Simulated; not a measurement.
# interstitial Si in Si: molecular dynamics, part 2 of 3

Aim: see whether the interstitial stays in its void or moves on. The start is relaxed first. Runs: 110 steps of 9 fs under a Langevin thermostat at 900 K; 170 steps of 2 fs under a Langevin thermostat at 1260 K. The host cell (diamond) has 16 atoms; the extra atom is the last.

DFT LDA, plane waves, PAW, scalar-relativistic, no spin polarisation. The steps go on from the part before.

## Step 6: What the atoms did

One step in 5; energies are changes from step 0; msd is the mean square displacement from the start, the centre of mass held:

```csv
time (fs),T (K),potential energy change (meV/atom),msd Si (Å²)
0.0,847,0.0,0.000
45.0,514,74.1,0.039
90.0,497,59.0,0.064
135.0,553,51.9,0.082
180.0,596,85.4,0.112
225.0,712,116.4,0.122
270.0,813,122.2,0.131
315.0,708,167.9,0.182
360.0,1098,88.3,0.162
405.0,1053,116.1,0.181
450.0,904,157.3,0.182
495.0,1142,102.1,0.227
540.0,860,139.3,0.388
585.0,916,142.1,0.487
630.0,741,156.3,0.490
675.0,1188,156.1,0.505
720.0,916,194.3,0.473
765.0,1112,137.6,0.523
810.0,942,156.9,0.553
855.0,699,148.6,0.586
900.0,861,136.2,0.612
945.0,774,150.8,0.586
990.0,695,139.0,0.549
```

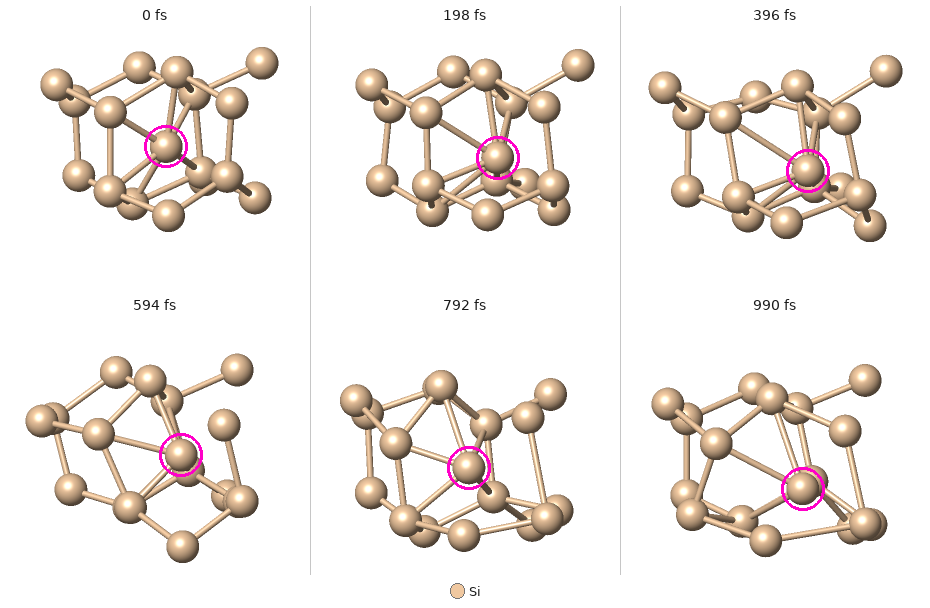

Six frames of the run, seen from a free direction. Each atom of the cell is drawn once, at one copy chosen for all pictures, so bonds across the cell's faces may be missing. Atoms are followed across the cell's faces. Sticks are the contacts of the first frame, kept unless stretched by 40 %.

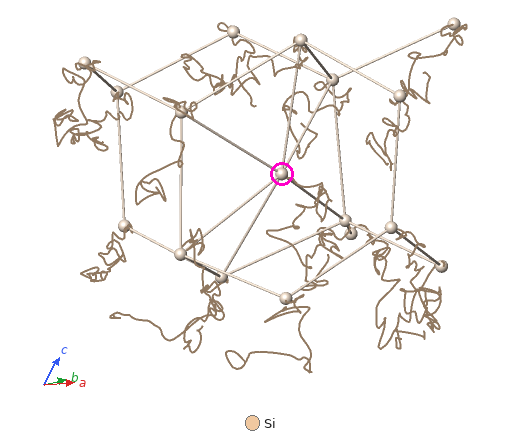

The track of every atom over the whole run, drawn from its starting place (pale balls).

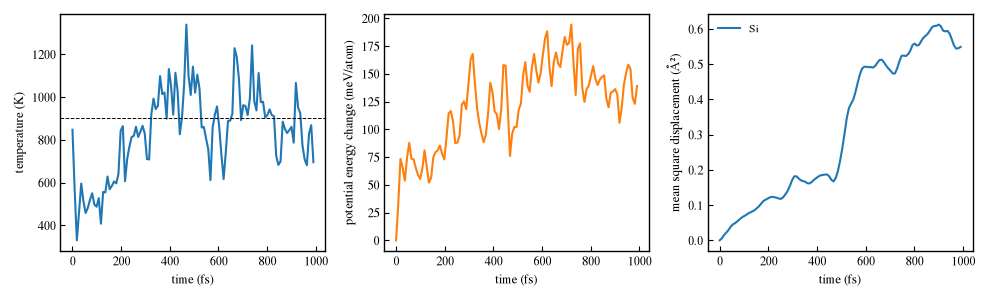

Traces against time; each panel has its own scale. The dashed line is the set temperature.

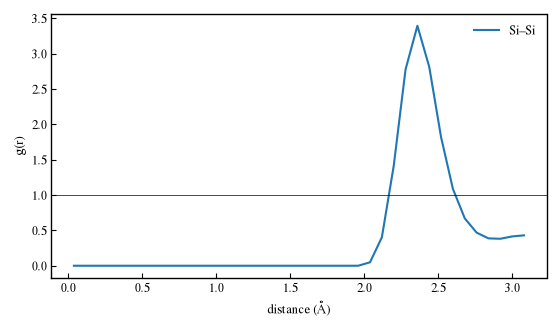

Pair distribution functions over the second half of the run, in bins of 0.08 Å, lightly smoothed, out to 3.1 Å.

First peaks of g(r) (not always the tallest), and, where a minimum follows, the mean number of second-named atoms round a first-named one up to the next minimum:

```csv
pair,peak (Å),height,minimum (Å),neighbours
Si–Si,2.36,3.4,-,-
```

## Step 7: Positions and forces

Positions (Å) and forces (eV/Å):

```xyz
17
Lattice="0.000 5.430 5.430 5.430 0.000 5.430 5.430 5.430 0.000" Properties=species:S:1:pos:R:3:forces:R:3 pbc="T T T" time_fs=162.0 T=584 dE=1.3497
Si   -0.305    0.200    0.160   -0.087   -0.771   -0.095
Si    1.295    1.224    1.506   -0.004    1.026   -1.168
Si    2.824    2.531    0.029   -1.637   -0.481   -0.144
Si    3.895    3.933    1.419   -0.518    2.120   -1.112
Si    2.821    0.088    2.672    0.357    0.029    1.604
Si    3.942    1.665    4.180   -0.476   -0.519   -0.286
Si    5.261    2.933    2.760    1.853   -1.521    0.819
Si    6.789    4.162    4.081    0.747   -0.540   -0.201
Si   -0.057    2.514    2.914    0.810    0.420   -0.531
Si    0.904    4.223    4.117    1.284    0.216    0.291
Si    2.408    5.326    2.557   -0.437    0.028    0.552
Si    3.999    6.431    4.025   -0.998   -0.242   -0.085
Si    2.624    3.108    5.484   -1.306   -0.975   -0.544
Si    4.172    4.058    6.888    0.916    0.722   -0.537
Si    5.438    5.444    5.409    0.113   -0.812    0.618
Si    6.584    6.891    6.683    0.986    1.586    1.018
Si    8.377    8.183    8.331   -1.602   -0.286   -0.199
17
Lattice="0.000 5.430 5.430 5.430 0.000 5.430 5.430 5.430 0.000" Properties=species:S:1:pos:R:3:forces:R:3 pbc="T T T" time_fs=333.0 T=993 dE=2.0200
Si   -0.394   -0.101    0.291   -0.311   -0.274   -0.423
Si    0.778    1.448    1.561    0.006   -1.407    1.030
Si    2.334    2.366    0.296    0.779    0.838   -1.763
Si    3.596    3.862    1.494    0.820   -0.235    0.662
Si    2.214   -0.095    2.802    0.468   -0.139   -0.029
Si    3.836    1.094    4.091   -0.261   -0.841   -0.586
Si    5.142    2.260    2.611    0.004    2.201    0.407
Si    6.346    3.924    4.250    0.047   -0.772   -0.455
Si   -0.429    2.796    2.983    1.812   -0.616    0.373
Si    0.990    4.179    4.156   -0.286   -0.297    0.891
Si    2.292    5.391    2.793    0.629    0.190   -1.270
Si    3.890    6.317    4.244   -0.611    0.488    0.369
Si    2.685    2.813    5.000   -0.137    0.691    1.483
Si    3.836    3.967    6.881   -1.268    1.285   -1.224
Si    5.309    5.525    5.780    0.339   -1.323   -0.165
Si    6.833    7.024    6.602    0.389   -0.396    0.745
Si    8.203    8.005    8.584   -2.417    0.606   -0.046
17
Lattice="0.000 5.430 5.430 5.430 0.000 5.430 5.430 5.430 0.000" Properties=species:S:1:pos:R:3:forces:R:3 pbc="T T T" time_fs=495.0 T=1142 dE=1.7363
Si   -0.942   -0.244   -0.096    1.552   -0.489   -0.245
Si    0.671    0.849    1.214    0.618    0.873    0.180
Si    1.993    2.644    0.202    0.115   -1.583   -0.656
Si    3.373    3.967    1.462    0.721   -1.277    0.578
Si    2.136   -0.132    2.824   -0.915   -0.034   -1.219
Si    3.151    1.243    4.237    0.378    0.834    0.633
Si    4.662    2.658    3.167   -0.349    1.184   -0.207
Si    6.169    4.122    4.373   -0.652   -0.498   -0.342
Si   -0.489    2.293    2.641    0.696    1.079    0.134
Si    0.770    3.824    4.160   -1.552    0.070   -0.630
Si    2.063    5.216    2.777   -1.150    0.208    0.389
Si    3.507    6.499    3.954   -0.892    1.428    1.115
Si    1.755    2.453    5.693    1.619    0.575   -0.013
Si    3.983    3.699    6.341   -1.000   -1.240    0.260
Si    4.854    5.624    5.515    0.179   -0.067    0.934
Si    5.962    6.755    7.264    0.387   -0.489   -0.303
Si    7.869    8.486    8.278    0.247   -0.574   -0.608
17
Lattice="0.000 5.430 5.430 5.430 0.000 5.430 5.430 5.430 0.000" Properties=species:S:1:pos:R:3:forces:R:3 pbc="T T T" time_fs=657.0 T=922 dE=2.8770
Si   -0.810   -0.731   -0.177    0.218    0.513   -0.364
Si    0.688    0.711    1.034   -0.667    0.954   -1.865
Si    1.759    2.474   -0.406    0.657   -1.121    0.851
Si    3.184    3.482    1.214   -0.010    0.302    0.775
Si    1.431   -0.212    2.878   -0.509    0.489    0.971
Si    3.057    0.790    4.008    1.055   -0.778    1.484
Si    4.184    2.638    3.370   -0.194    0.747   -1.186
Si    5.527    4.046    4.651    0.416    0.019   -1.272
Si   -0.513    2.112    2.460   -0.623    0.625   -0.660
Si    0.796    3.413    3.914   -2.004    0.366    0.323
Si    2.073    4.869    2.855    0.336    1.440   -1.309
Si    3.444    6.474    3.914   -0.455   -0.179    0.443
Si    1.498    1.871    5.347    0.589   -0.178    1.578
Si    3.500    3.495    6.217   -0.870   -2.129    0.917
Si    4.321    5.514    5.873   -0.194    1.718    0.585
Si    5.620    6.725    7.503    1.367   -0.868   -0.700
Si    7.171    8.546    7.906    0.888   -1.920   -0.571
17
Lattice="0.000 5.430 5.430 5.430 0.000 5.430 5.430 5.430 0.000" Properties=species:S:1:pos:R:3:forces:R:3 pbc="T T T" time_fs=828.0 T=910 dE=2.3787
Si   -0.736   -0.568    0.231    1.046   -0.545   -0.636
Si    0.553    1.090    1.492   -0.687   -3.658    1.651
Si    1.380    2.592    0.238    1.348    1.315   -2.308
Si    3.238    3.448    1.378   -0.080   -0.130   -0.086
Si    2.229   -0.532    2.532   -1.733   -0.050    0.260
Si    3.394    0.593    4.147   -0.317    0.483    0.511
Si    4.504    1.888    2.553   -0.201    0.127    0.128
Si    5.245    3.792    4.295   -0.207   -0.264    0.628
Si   -1.167    1.943    2.741   -0.095   -0.201    1.073
Si    0.378    3.126    4.080   -1.295    0.732    1.030
Si    1.712    4.411    2.800    0.466    0.785    0.032
Si    2.225    6.509    3.810    1.102    0.285    0.384
Si    1.681    1.811    5.460    0.219   -0.489    0.070
Si    3.715    2.888    6.164    0.085   -0.080   -0.964
Si    3.647    5.151    6.254    0.258    0.859   -1.441
Si    5.878    5.556    6.711   -0.393    0.243   -0.480
Si    6.668    8.049    7.715    0.482    0.588    0.149
17
Lattice="0.000 5.430 5.430 5.430 0.000 5.430 5.430 5.430 0.000" Properties=species:S:1:pos:R:3:forces:R:3 pbc="T T T" time_fs=990.0 T=695 dE=2.3624
Si   -0.846   -0.404    0.214    1.046   -0.936    0.036
Si    0.790    0.658    1.801   -1.337   -1.037   -1.383
Si    1.732    2.177    0.425   -0.428    0.684   -1.377
Si    3.210    3.523    1.471    0.579    1.139    0.115
Si    2.002   -0.733    3.083    0.544   -0.496    0.216
Si    3.251    0.876    4.242   -0.965    0.178    1.045
Si    4.352    1.842    2.521    0.475   -0.131   -0.234
Si    5.377    3.625    4.902   -0.293   -0.819    0.076
Si   -0.690    2.127    2.621   -0.370    0.717    0.804
Si    0.461    3.541    4.052   -0.820    1.426    0.379
Si    1.909    4.885    2.825   -0.251    0.573   -0.445
Si    3.108    6.708    4.027   -1.375   -1.211    0.079
Si    1.379    2.105    5.513    1.742   -1.126    0.682
Si    3.321    3.170    6.595   -0.436    0.717   -1.074
Si    3.522    5.556    6.319   -0.776    0.091    0.230
Si    5.753    5.455    6.213    2.236    0.665    0.859
Si    6.551    7.975    8.531    0.428   -0.434   -0.008
```

Reading of run 1. Against a set 900 K the second half averages 898 K with a spread of 143 K (in equilibrium 17 atoms would scatter by about 178 K, over a far longer run). A step of 9 fs is long for atoms as light as 28 u, and this run prints no conserved energy by which to check it. By the end 1 of 17 atoms (1 Si) stand more than 1.63 Å from where they began, which a hop or a large turn of a group can both give. The interstitial Si17 strays up to 1.47 Å from where this run began and ends 1.40 Å from it (the host's drift taken out).

## Step 8: Run 2

170 steps of 2 fs under a Langevin thermostat at 1260 K, starting from the last frame of an earlier run, with new velocities.

input.yaml

```yaml
crystal:
  lattice:
    - [0.0, 5.43, 5.43]
    - [5.43, 0.0, 5.43]
    - [5.43, 5.43, 0.0]
  atoms:
    - { symbol: Si, position: [0.06045635, -0.02099023, -0.13479985] }
    - { symbol: Si, position: [0.15371361, 0.17797538, -0.0324748] }
    - { symbol: Si, position: [0.08005915, -0.00185805, 0.32092172] }
    - { symbol: Si, position: [0.16424559, 0.10660741, 0.48464131] }
    - { symbol: Si, position: [0.03201523, 0.53569188, -0.16708096] }
    - { symbol: Si, position: [0.17192525, 0.60929872, -0.01067222] }
    - { symbol: Si, position: [0.00102607, 0.46329954, 0.33812754] }
    - { symbol: Si, position: [0.29003962, 0.61266601, 0.37761585] }
    - { symbol: Si, position: [0.50070643, -0.01806371, -0.1090832] }
    - { symbol: Si, position: [0.65669156, 0.08947294, -0.00456029] }
    - { symbol: Si, position: [0.53411399, -0.01388054, 0.3655271] }
    - { symbol: Si, position: [0.70229036, 0.03929194, 0.53314334] }
    - { symbol: Si, position: [0.57457286, 0.44079823, -0.18689036] }
    - { symbol: Si, position: [0.59326342, 0.62120955, -0.00954856] }
    - { symbol: Si, position: [0.76915303, 0.39461296, 0.25397629] }
    - { symbol: Si, position: [0.54464666, 0.59961665, 0.45995947] }
    - { symbol: Si, position: [0.91660405, 0.65451449, 0.55201686] }
basis:
  ecutwfc: 420.0
kpoints:
  mp_grid: { grid: [2, 2, 2] }
hamiltonian:
  xc: lda
  pseudopotentials: { kind: paw, paw: { folder: soft_1 } }
scf:
  occupations: { method: fermi_dirac, width: 0.05 }
  lower_state_search: "off"
md:
  timestep: 2
  n_steps: 170
  ensemble: nvt_langevin
  temperature: 1260.0
  initial_velocities: maxwell_boltzmann
  seed: 743966
  friction: 0.01
```

Command:

```
dft run input.yaml --threads 1 --pin off --max-ram 3072MiB --backend cpu --events-out ev --progress --plain --runs-dir out
```

Standard output, cut to the lines that bear on the results:

```text
Warning: md: disabling space-group detection — thermal motion breaks the input geometry's symmetry, so no spatial operation reduces the k-mesh or symmetrises the density; time reversal is kept, so that k and −k are solved as one point where they differ and the mesh holds both, and exact [...]
Warning: <dir> the record states the generating functional pbe (its physics header spells it `PBE`), which answers neither for hamiltonian.xc's functional nor for the lda family's — results may be inconsistent (PPs are generated against a specific XC)
Warning: RAYON_NUM_THREADS=1 ignored (pool sized by the plan → 1); use --threads N
[...]
Pseudopotentials: kind: paw
[...]
md step     0: t =     0.00 fs  T =  1185.9 K  F+E_penalty+E_count = -10340.65993023 eV  E_kin = 2.605882 eV  (9 SCF iters)
[...]
md step     5: t =    10.00 fs  T =   962.4 K  F+E_penalty+E_count = -10340.09794241 eV  E_kin = 2.114710 eV  (5 SCF iters)
[...]
md step    10: t =    20.00 fs  T =  1239.0 K  F+E_penalty+E_count = -10340.49350049 eV  E_kin = 2.722566 eV  (7 SCF iters)
[...]
md step    15: t =    30.00 fs  T =  1342.8 K  F+E_penalty+E_count = -10340.69367517 eV  E_kin = 2.950744 eV  (5 SCF iters)
[...]
md step    19: t =    38.00 fs  T =  1248.0 K  F+E_penalty+E_count = -10340.40053636 eV  E_kin = 2.742295 eV  (6 SCF iters)
md step    20: t =    40.00 fs  T =  1298.1 K  F+E_penalty+E_count = -10340.31658134 eV  E_kin = 2.852403 eV  (7 SCF iters)
```

## Step 9: The output, continued: dynamics from the last frame of the run before

Output, continued, cut to the lines that bear on the results:

```text
md step    21: t =    42.00 fs  T =  1248.4 K  F+E_penalty+E_count = -10340.22156423 eV  E_kin = 2.743212 eV  (5 SCF iters)
[...]
md step    41: t =    82.00 fs  T =  1068.5 K  F+E_penalty+E_count = -10339.93261041 eV  E_kin = 2.348009 eV  (5 SCF iters)
[...]
md step    61: t =   122.00 fs  T =  1225.0 K  F+E_penalty+E_count = -10340.15440449 eV  E_kin = 2.691755 eV  (5 SCF iters)
[...]
  atom   3  Si     0.50534073     0.86258471    -0.76174649
  atom   4  Si    -1.59367876    -1.59806438     0.51333560
  atom   5  Si    -0.07045288    -1.11361883     0.31721663
  atom   6  Si    -1.28115132     0.43129665     0.13682894
  atom   7  Si     1.12346262     0.30089564    -0.31998794
  atom   8  Si    -0.24245635    -0.33925503     0.54409734
[...]
--- MD trajectory: 170 steps, t = 0.0 → 340.0 fs ---
  final state: T = 1095.6 K   F+E_penalty+E_count = -10340.51168904 eV   E_kin = 2.407481 eV
```

Run time: 14 min. Hardware: 1 thread of Intel Xeon Platinum 8259CL at 2.50GHz (Skylake/Cascade Lake), shared host; peak memory 0.59 GiB.

## Step 10: Frames and traces

One step in 9; energies are changes from step 0; msd is the mean square displacement from the start, the centre of mass held:

```csv
time (fs),T (K),potential energy change (meV/atom),msd Si (Å²)
0.0,1186,0.0,0.000
18.0,1198,17.2,0.024
36.0,1223,10.1,0.079
54.0,799,80.8,0.137
72.0,1227,33.6,0.167
90.0,1106,34.7,0.186
108.0,1165,22.2,0.204
126.0,1334,18.3,0.222
144.0,1097,22.8,0.249
162.0,1035,63.7,0.291
180.0,1234,47.1,0.311
198.0,1174,34.0,0.325
216.0,1141,35.1,0.302
234.0,1244,25.7,0.266
252.0,1152,11.6,0.261
270.0,1076,32.8,0.279
288.0,1212,15.4,0.317
306.0,1156,-11.2,0.335
324.0,995,-12.0,0.349
340.0,1096,8.7,0.355
```

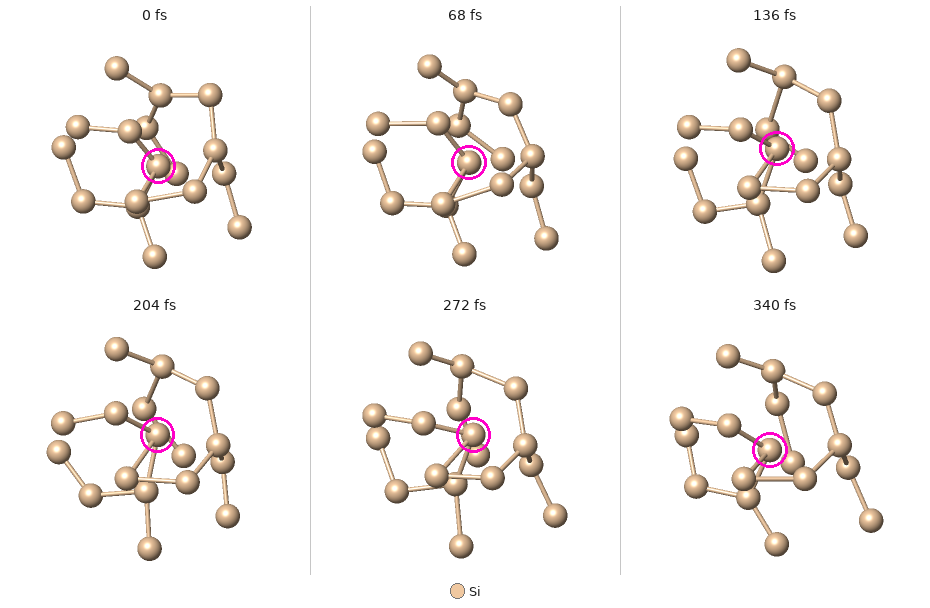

Six frames of the run, seen slightly off an axis. Each atom of the cell is drawn once, at one copy chosen for all pictures, so bonds across the cell's faces may be missing. Atoms are followed across the cell's faces. Sticks are the contacts of the first frame, kept unless stretched by 40 %.

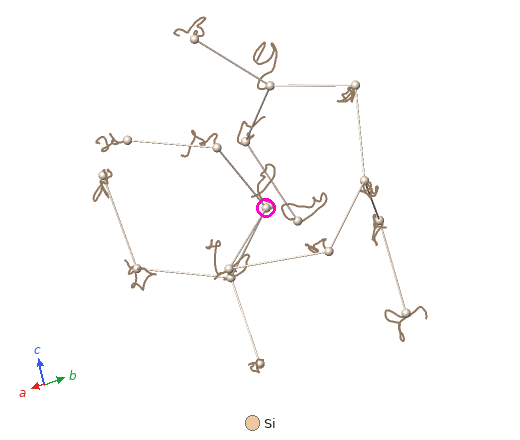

The track of every atom over the whole run, drawn from its starting place (pale balls).

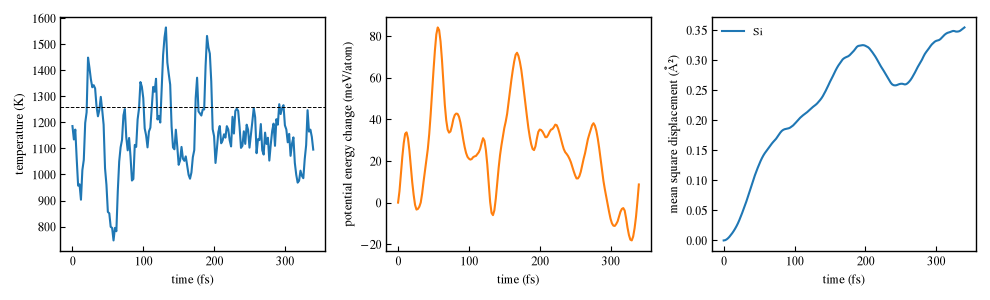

Traces against time; each panel has its own scale. The dashed line is the set temperature.

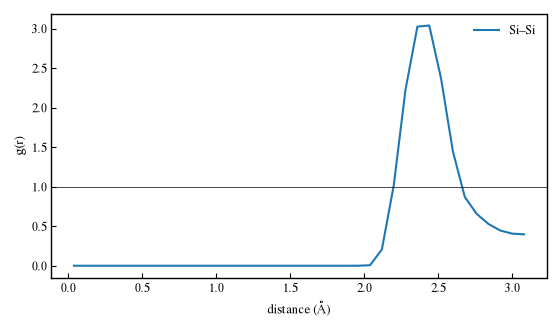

Pair distribution functions over the second half of the run, in bins of 0.08 Å, lightly smoothed, out to 3.1 Å.

First peaks of g(r) (not always the tallest), and, where a minimum follows, the mean number of second-named atoms round a first-named one up to the next minimum:

```csv
pair,peak (Å),height,minimum (Å),neighbours
Si–Si,2.44,3.0,-,-
```

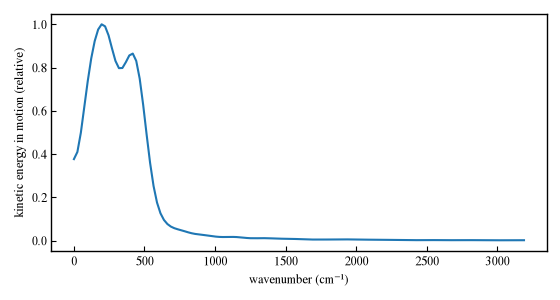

Power spectrum of the mass-weighted velocities; a run of 340 fs resolves no finer than about 200 cm⁻¹.

Maxima of the velocity power spectrum (cm⁻¹, relative height; resolution about 200 cm⁻¹): 200 (100), 420 (86).

[end of part 2 of 3]
